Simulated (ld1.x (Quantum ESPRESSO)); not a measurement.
**Run report: Pb, pseudopotential generation**

- system: lead (Pb, Z = 82), core [Xe] 4f14 5d10, reference valence 6s2 6p2, valence charge 4.
- method: PAW potential, PBE, fully relativistic, made with ld1.x (Quantum ESPRESSO) 7.5

## The input
```
 &input
   title='Pb', zed=82., rel=2, dft='PBE', iswitch=3,
   config='[Xe] 4f14 5d10 6s2 6p2 6d-2', rel_dist='average',
   nld=5, rlderiv=2.60, eminld=-3.0, emaxld=5.0, deld=0.02
 /
 &inputp
   pseudotype=3, lpaw=.true., tm=.true., lloc=-2, rcloc=1.45,
   nlcc=.true., new_core_ps=.true., rcore=1.30,
   which_augfun='BG', rmatch_augfun=1.65,
   file_pseudopw='Pb.UPF', file_wfcaegen='ae.wfc', file_wfcncgen='nc.wfc', file_beta='beta', file_chi='chi', file_wfcusgen='us.wfc'
 /
6
6S  1  0   2.00   0.00  1.70  2.10  0.0
6S  1  0   0.00   1.75  1.70  2.10  0.0
6P  2  1   2.00   0.00  2.25  2.40  0.0
6P  2  1   0.00   1.60  2.25  2.40  0.0
6D  3  2  -2.00   0.40  1.70  1.90  0.0
6D  3  2  -2.00   2.55  1.70  1.90  0.0
 &test
   configts(1)='6s2 6p2'
 /
```

Hardware: 1 CPU thread, shared host.

Command:
```bash
ld1.x < Pb.in > Pb.out
```

## Output
```
     Program LD1 v.7.5
     --------------------------- All-electron run ----------------------------

     Pb
     dirac relativistic calculation

     atomic number is 82.00
     dft =PBE   lsd =0 sic =0 latt =0  beta=0.20 tr2=1.0E-14
     Exchange-correlation= PBE
                           (   1   4   3   4   0   0   0)
     mesh =1281 r(mesh) =  98.81810 a.u. xmin = -7.00 dx = 0.01250
     1 Ry =  13.60569312 eV, c = 137.03599908

     n l j   nl                  e(Ry)          e(Ha)          e(eV)
     Spin orbit split results
     1 0 0.5 1S 1( 2.00)     -6466.5181     -3233.2590    -87981.4607
     2 0 0.5 2S 1( 2.00)     -1155.5614      -577.7807    -15722.2133
     2 1 0.5 2P 1( 2.00)     -1109.5520      -554.7760    -15096.2237
     2 1 1.5 2P 1( 4.00)      -948.5931      -474.2966    -12906.2667
     3 0 0.5 3S 1( 2.00)      -277.3509      -138.6755     -3773.5513
     3 1 0.5 3P 1( 2.00)      -256.6256      -128.3128     -3491.5685
     3 1 1.5 3P 1( 4.00)      -220.7118      -110.3559     -3002.9371
     4 0 0.5 4S 1( 2.00)       -62.7859       -31.3929      -854.2453
     4 1 0.5 4P 1( 2.00)       -53.8211       -26.9105      -732.2727
     4 1 1.5 4P 1( 4.00)       -45.0304       -22.5152      -612.6693
     3 2 1.5 3D 1( 4.00)      -186.7200       -93.3600     -2540.4549
     3 2 2.5 3D 1( 6.00)      -179.0797       -89.5398     -2436.5034
     5 0 0.5 5S 1( 2.00)       -10.5600        -5.2800      -143.6755
     5 1 0.5 5P 1( 2.00)        -7.5046        -3.7523      -102.1049
     5 1 1.5 5P 1( 4.00)        -5.8626        -2.9313       -79.7649
     4 2 1.5 4D 1( 4.00)       -30.4495       -15.2248      -414.2866
     4 2 2.5 4D 1( 6.00)       -28.8093       -14.4046      -391.9704
     4 3 2.5 4F 1( 6.00)        -9.9368        -4.9684      -135.1976
     4 3 3.5 4F 1( 8.00)        -9.5671        -4.7835      -130.1670
     5 2 1.5 5D 1( 4.00)        -1.6642        -0.8321       -22.6427
     5 2 2.5 5D 1( 6.00)        -1.4744        -0.7372       -20.0605
     6 0 0.5 6S 1( 2.00)        -0.8810        -0.4405       -11.9861
     6 1 0.5 6P 1( 0.67)        -0.3367        -0.1683        -4.5804
     6 1 1.5 6P 1( 1.33)        -0.2292        -0.1146        -3.1181
     Averaged results
     1 0     1S 1( 2.00)     -6466.5181     -3233.2590    -87981.4607
     2 0     2S 1( 2.00)     -1155.5614      -577.7807    -15722.2133
     2 1     2P 1( 6.00)     -1002.2461      -501.1230    -13636.2524
     3 0     3S 1( 2.00)      -277.3509      -138.6755     -3773.5513
     3 1     3P 1( 6.00)      -232.6831      -116.3415     -3165.8142
     4 0     4S 1( 2.00)       -62.7859       -31.3929      -854.2453
     4 1     4P 1( 6.00)       -47.9606       -23.9803      -652.5371
     3 2     3D 1(10.00)      -182.1358       -91.0679     -2478.0840
     5 0     5S 1( 2.00)       -10.5600        -5.2800      -143.6755
     5 1     5P 1( 6.00)        -6.4099        -3.2050       -87.2116
     4 2     4D 1(10.00)       -29.4654       -14.7327      -400.8969
     4 3     4F 1(14.00)        -9.7256        -4.8628      -132.3229
     5 2     5D 1(10.00)        -1.5503        -0.7752       -21.0934
     6 0     6S 1( 2.00)        -0.8810        -0.4405       -11.9861
     6 1     6P 1( 2.00)        -0.2650        -0.1325        -3.6056

     final scf error:  3.2E-15 reached in  28 iterations

     Etot =  -41857.142879 Ry,  -20928.571440 Ha, -569495.441018 eV

     Ekin =   48742.754780 Ry,   24371.377390 Ha,  663178.963509 eV
     Encl = -105966.267740 Ry,  -52983.133870 Ha,-1441744.520258 eV
     Eh   =   16146.837468 Ry,    8073.418734 Ha,  219688.915499 eV
     Exc  =    -780.467388 Ry,    -390.233694 Ha,  -10618.799767 eV

     normalization and overlap integrals

     s(1S/1S) =  1.000000  <r> =   0.0160  <r2> =    0.0004  r(max) =   0.0099
     s(2S/2S) =  1.000000  <r> =   0.0669  <r2> =    0.0054  r(max) =   0.0575
     s(2P/2P) =  1.000000  <r> =   0.0549  <r2> =    0.0038  r(max) =   0.0426
     s(2P/2P) =  1.000000  <r> =   0.0638  <r2> =    0.0050  r(max) =   0.0495
     s(3S/3S) =  1.000000  <r> =   0.1739  <r2> =    0.0347  r(max) =   0.1622
     s(3P/3P) =  1.000000  <r> =   0.1644  <r2> =    0.0316  r(max) =   0.1504
     s(3P/3P) =  1.000000  <r> =   0.1807  <r2> =    0.0379  r(max) =   0.1663
     s(4S/4S) =  1.000000  <r> =   0.3840  <r2> =    0.1666  r(max) =   0.3609
     s(4P/4P) =  1.000000  <r> =   0.3853  <r2> =    0.1691  r(max) =   0.3609
     s(4P/4P) =  1.000000  <r> =   0.4198  <r2> =    0.2003  r(max) =   0.3939
     s(3D/3D) =  1.000000  <r> =   0.1570  <r2> =    0.0289  r(max) =   0.1295
     s(3D/3D) =  1.000000  <r> =   0.1619  <r2> =    0.0306  r(max) =   0.1328
     s(5S/5S) =  1.000000  <r> =   0.8543  <r2> =    0.8180  r(max) =   0.7932
     s(5P/5P) =  1.000000  <r> =   0.9130  <r2> =    0.9401  r(max) =   0.8235
     s(5P/5P) =  1.000000  <r> =   1.0049  <r2> =    1.1398  r(max) =   0.9101
     s(4D/4D) =  1.000000  <r> =   0.4246  <r2> =    0.2083  r(max) =   0.3842
     s(4D/4D) =  1.000000  <r> =   0.4356  <r2> =    0.2191  r(max) =   0.3939
     s(4F/4F) =  1.000000  <r> =   0.4508  <r2> =    0.2435  r(max) =   0.3476
     s(4F/4F) =  1.000000  <r> =   0.4571  <r2> =    0.2503  r(max) =   0.3520
     s(5D/5D) =  1.000000  <r> =   1.2780  <r2> =    1.9026  r(max) =   1.0574
     s(5D/5D) =  1.000000  <r> =   1.3273  <r2> =    2.0574  r(max) =   1.0841
     s(6S/6S) =  1.000000  <r> =   2.3138  <r2> =    6.0886  r(max) =   1.9754
     s(6P/6P) =  1.000000  <r> =   3.0223  <r2> =   10.6588  r(max) =   2.4128
     s(6P/6P) =  1.000000  <r> =   3.5404  <r2> =   14.7121  r(max) =   2.7684

     ------------------------ End of All-electron run ------------------------

     --------------------- Generating PAW atomic setup --------------------

      Generating local potential from pseudized AE potential:
      Matching radius rcloc =   1.4500
      Enforcing V''(0)=0 (lloc=-2)

      Local pseudo, rcloc= 1.445 Estimated cut-off energy=    15.46 Ry

      Computing core charge for nlcc:

       r > 1.31 : true rho core
      Core charge pseudized with two Bessel functions
      Integrated core pseudo-charge :  26.40

     Fully relativistic calculation: |psi|^2

     Wfc 6S LC norm =  0.99990049 SC norm =  0.00009707 missing  0.00000244
     Speed at rcutus      0.733 a.u.,  v/c =  0.005350,  (v/c)^2 =  0.00002862

     Wfc 6P LC norm =  0.99994432 SC norm =  0.00005548 missing  0.00000020
     Speed at rcutus      0.636 a.u.,  v/c =  0.004642,  (v/c)^2 =  0.00002155

     Wfc 6P LC norm =  0.99996064 SC norm =  0.00003475 missing  0.00000462
     Speed at rcutus      0.588 a.u.,  v/c =  0.004291,  (v/c)^2 =  0.00001842
      Wfc-us  6S rcutus= 2.103  Estimated cut-off energy=    10.34 Ry
      Wfc-us  6S rcutus= 2.103  Estimated cut-off energy=    15.55 Ry
      Wfc-us  6P rcutus= 2.383  Estimated cut-off energy=    13.16 Ry
      Wfc-us  6P rcutus= 2.383  Estimated cut-off energy=    12.77 Ry
      Wfc-us  6P rcutus= 2.383  Estimated cut-off energy=    17.60 Ry
      Wfc-us  6P rcutus= 2.383  Estimated cut-off energy=    15.85 Ry
      Wfc-us  6D rcutus= 1.903  Estimated cut-off energy=    56.26 Ry
      Wfc-us  6D rcutus= 1.903  Estimated cut-off energy=    54.61 Ry
      Wfc-us  6D rcutus= 1.903  Estimated cut-off energy=    27.33 Ry
      Wfc-us  6D rcutus= 1.903  Estimated cut-off energy=    59.81 Ry

     Required augmentation: BG   radius:    1.650000
     Message from routine us2paw:
     WARNING: using Bloechl style augmentation functions is not a good idea, as analytical overlap are not implemented in pwscf: use BESSEL or GAUSS instead.
     Message from routine us2paw:
     WARNING: using Bloechl style augmentation functions is not a good idea, as analytical overlap are not implemented in pwscf: use BESSEL or GAUSS instead.
     Message from routine us2paw:
     WARNING: using Bloechl style augmentation functions is not a good idea, as analytical overlap are not implemented in pwscf: use BESSEL or GAUSS instead.
     Message from routine us2paw:
     WARNING: using Bloechl style augmentation functions is not a good idea, as analytical overlap are not implemented in pwscf: use BESSEL or GAUSS instead.
     Message from routine us2paw:
     WARNING: using Bloechl style augmentation functions is not a good idea, as analytical overlap are not implemented in pwscf: use BESSEL or GAUSS instead.
     Message from routine us2paw:
     WARNING: using Bloechl style augmentation functions is not a good idea, as analytical overlap are not implemented in pwscf: use BESSEL or GAUSS instead.
     Message from routine us2paw:
     WARNING: using Bloechl style augmentation functions is not a good idea, as analytical overlap are not implemented in pwscf: use BESSEL or GAUSS instead.
     Message from routine us2paw:
     WARNING: using Bloechl style augmentation functions is not a good idea, as analytical overlap are not implemented in pwscf: use BESSEL or GAUSS instead.
     Message from routine us2paw:
     WARNING: using Bloechl style augmentation functions is not a good idea, as analytical overlap are not implemented in pwscf: use BESSEL or GAUSS instead.
     Message from routine us2paw:
     WARNING: using Bloechl style augmentation functions is not a good idea, as analytical overlap are not implemented in pwscf: use BESSEL or GAUSS instead.
     Message from routine us2paw:
     WARNING: using Bloechl style augmentation functions is not a good idea, as analytical overlap are not implemented in pwscf: use BESSEL or GAUSS instead.
     Message from routine us2paw:
     WARNING: using Bloechl style augmentation functions is not a good idea, as analytical overlap are not implemented in pwscf: use BESSEL or GAUSS instead.
     Message from routine us2paw:
     WARNING: using Bloechl style augmentation functions is not a good idea, as analytical overlap are not implemented in pwscf: use BESSEL or GAUSS instead.
     Message from routine us2paw:
     WARNING: using Bloechl style augmentation functions is not a good idea, as analytical overlap are not implemented in pwscf: use BESSEL or GAUSS instead.
     Message from routine us2paw:
     WARNING: using Bloechl style augmentation functions is not a good idea, as analytical overlap are not implemented in pwscf: use BESSEL or GAUSS instead.
     Message from routine us2paw:
     WARNING: using Bloechl style augmentation functions is not a good idea, as analytical overlap are not implemented in pwscf: use BESSEL or GAUSS instead.
     Message from routine us2paw:
     WARNING: using Bloechl style augmentation functions is not a good idea, as analytical overlap are not implemented in pwscf: use BESSEL or GAUSS instead.
     Message from routine us2paw:
     WARNING: using Bloechl style augmentation functions is not a good idea, as analytical overlap are not implemented in pwscf: use BESSEL or GAUSS instead.
     Message from routine us2paw:
     WARNING: using Bloechl style augmentation functions is not a good idea, as analytical overlap are not implemented in pwscf: use BESSEL or GAUSS instead.
     Message from routine us2paw:
     WARNING: using Bloechl style augmentation functions is not a good idea, as analytical overlap are not implemented in pwscf: use BESSEL or GAUSS instead.
     Message from routine us2paw:
     WARNING: using Bloechl style augmentation functions is not a good idea, as analytical overlap are not implemented in pwscf: use BESSEL or GAUSS instead.
     Message from routine us2paw:
     WARNING: using Bloechl style augmentation functions is not a good idea, as analytical overlap are not implemented in pwscf: use BESSEL or GAUSS instead.
     Message from routine us2paw:
     WARNING: using Bloechl style augmentation functions is not a good idea, as analytical overlap are not implemented in pwscf: use BESSEL or GAUSS instead.
     Message from routine us2paw:
     WARNING: using Bloechl style augmentation functions is not a good idea, as analytical overlap are not implemented in pwscf: use BESSEL or GAUSS instead.
     Message from routine us2paw:
     WARNING: using Bloechl style augmentation functions is not a good idea, as analytical overlap are not implemented in pwscf: use BESSEL or GAUSS instead.
     Message from routine us2paw:
     WARNING: using Bloechl style augmentation functions is not a good idea, as analytical overlap are not implemented in pwscf: use BESSEL or GAUSS instead.
     Gaussians generated with zeta:    11.365071

 %%%%%%%%%%%%%%%%%%%%%%%%%%%%%%%%%%%%%%%%%%%%%%%%%%%%%%%%%%%%%%%%%%%%%%%%%%%%%%
     Error in routine new_paw_hamiltonian (1):
     negative rho
 %%%%%%%%%%%%%%%%%%%%%%%%%%%%%%%%%%%%%%%%%%%%%%%%%%%%%%%%%%%%%%%%%%%%%%%%%%%%%%

     stopping ...
```

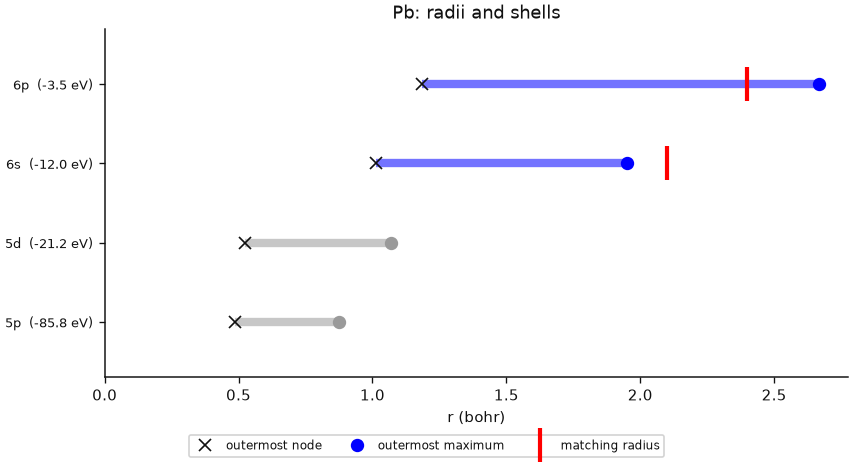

Figure 1. Outer shells of the all-electron reference atom: each bar runs from the outermost node (or the nucleus) to the outermost maximum of u(r); the tick is the radius chosen for the pseudo-wave. Shells without a tick have no pseudo-wave of their own. Levels, nodes and maxima are from ld1.x, scalar-relativistic.

- Radii against the shells: 6s: 2.10 bohr, outside the maximum; 6p: 2.40 bohr, between node and maximum.

## What the run reported

- outcome: ended with an error

## What went wrong

The generator stopped with the message “new_paw_hamiltonian: negative rho”. In words: the spherical valence density built from the smooth waves and the augmentation charge turned negative at some radius.

The calculation behind this lasted 0.36 s of wall time on one thread (processor not recorded).
